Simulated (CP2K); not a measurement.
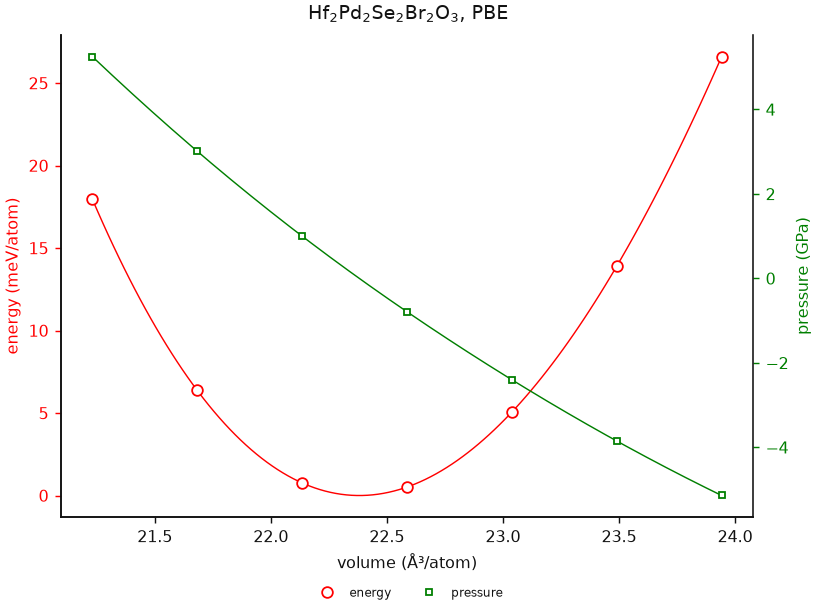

The figure shows the energy and pressure against volume for Hf₂Pd₂Se₂Br₂O₃, space group Immm (No. 71) (cell built by us, not taken from a database).

Cell as given: a = 12.713 Å, b = 12.713 Å, c = 12.713 Å, α = 162.88°, β = 155.73°, γ = 29.85°; 11 atoms.

Calculation (CP2K 2026.2): DFT in Gaussian orbitals with a plane-wave density, no spin polarisation; energies at scaled volumes of the given cell, shape and fractions fixed, counted from the fit's minimum, third-order Birch-Murnaghan fit. Level: PBE.

| setting | value |
| --- | --- |
| k mesh | 9×9×9 |
| occupations | Fermi–Dirac |
| smearing width | 0.05 eV |
| potentials | GTH PBE with UZH TZVP basis |
| density cutoff | 8163 eV |
| program settings | ngrids 5, basis sets Hf TZVP-MOLOPT-PBE-GTH-q12, basis sets Pd TZVP-MOLOPT-PBE-GTH-q18, basis sets Se TZVP-MOLOPT-PBE-GTH-q6, basis sets Br TZVP-MOLOPT-PBE-GTH-q7 |

Give the fitted equation-of-state parameters.

Answer. A third-order Birch–Murnaghan fit gives V0 = 22.38 Å³/atom, B0 = 88.5 GPa and B′ = 4.5.

What does the pressure do across the range?

Answer. It falls from 5.25 GPa at volume 21.23 Å³/atom to −5.14 GPa at 23.94 Å³/atom, and changes sign near 22.39 Å³/atom.

Note: shape and atomic fractions are frozen while scaling, which makes layered, chain and framework solids too stiff.

The computed values:

| volume (Å³/atom) | energy (meV/atom) | pressure (GPa) |
| --- | --- | --- |
| 21.23 | 17.96 | 5.25 |
| 21.68 | 6.37 | 3.01 |
| 22.14 | 0.76 | 1.00 |
| 22.59 | 0.51 | −0.79 |
| 23.04 | 5.06 | −2.40 |
| 23.49 | 13.91 | −3.85 |
| 23.94 | 26.60 | −5.14 |

Run time: the PBE equation of state behind this (11 atoms in its input) took 38 min of wall time on 6 threads of Arm Neoverse V1. The host was shared with other jobs, which can slow a run.
